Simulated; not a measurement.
# Electronic density of states of glassy 79B₂O₃-21CaO (mol %)

Glassy 79B₂O₃-21CaO (mol %). The cell has 83 atoms. It was melted and quenched with a classical force field, then relaxed with the functional used here. Computed with PBE (a plane-wave cutoff of 420 eV and the Γ point alone). The curves show what each element contributes.

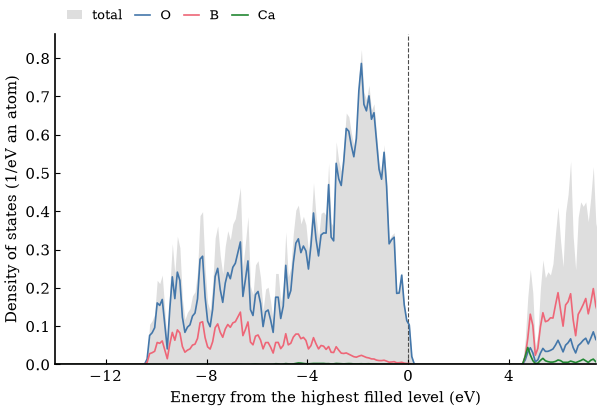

The gap between the highest filled and the lowest empty level is 4.7 eV. Only the Γ point was run; other k-points may narrow this a little. The uppermost 1.5 eV of filled states are almost all O p. In the first eV above the gap, B p has the largest share (about 45 %). Above the gap the curves fall short of the total, since atomic orbitals describe the empty states only in part. Gaps from PBE are as a rule too small. Another cell of the same composition would give somewhat different levels, above all at the edges of the gap, where single levels can stand apart from the rest.

Measured cost: 10 s on 4 threads of Arm Neoverse V2, shared host (SCF and DOS, PBE, Ca4B30O49, 83 atoms, k-mesh 1×1×1, cutoff 420 eV).
